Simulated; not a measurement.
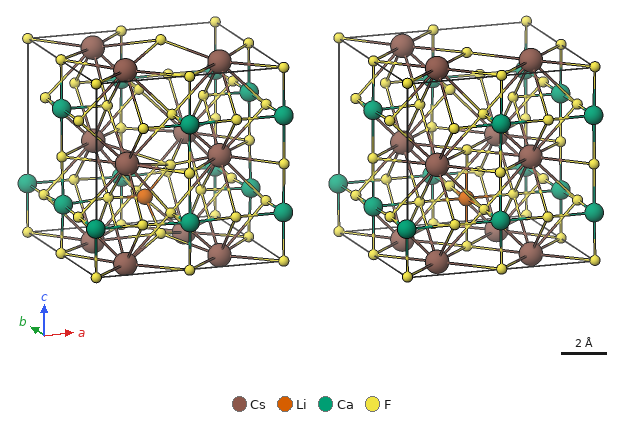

Two geometries of a defect cell of composition Cs8LiCa6F24, drawn at one scale. One is the start of a relaxation, the other its converged end. The picture is a ball-and-stick view of the cell of the calculation (origin shifted), seen slightly off an axis.

All numbers below come from DFT, PBEsol, PAW, plane waves. Set-up: plane-wave cutoff 420 eV; k-point mesh 1 × 1 × 1; mesh shifted by (0.25, 0.25, 0.25); collinear spin; atoms relaxed in a fixed cell; force threshold 0.03 eV/Å; at most 80 steps.

> Which of the two is the end point?

The left one is the relaxed one. An F atom moves most: 1.04 Å along [1 0 −1]. Largest moves by element: F 1.04 Å, Li 0.52 Å, Cs 0.16 Å, Ca 0.12 Å. The cell stays as it was. Among the contacts that change: Cs–F 3.135 → 3.675 Å, Cs–F 3.196 → 3.736 Å, Cs–F 3.206 → 3.680 Å, Cs–Li 3.887 → 3.466 Å. Bond angles that change, for instance: F–Li–F 177.3° → 112.9°, Cs–F–Li 91.4° → 134.6°, Cs–F–Li 91.5° → 134.6°. The energy falls by 1.130 eV per cell of the calculation in 14 geometry steps. Largest force component: 0.64 eV/Å at the start, 0.013 eV/Å at the end. Cost: 25 s on 1 × NVIDIA GB300 Max-Q with 8 threads of Arm Neoverse-V2, peak memory 1.9 GiB.
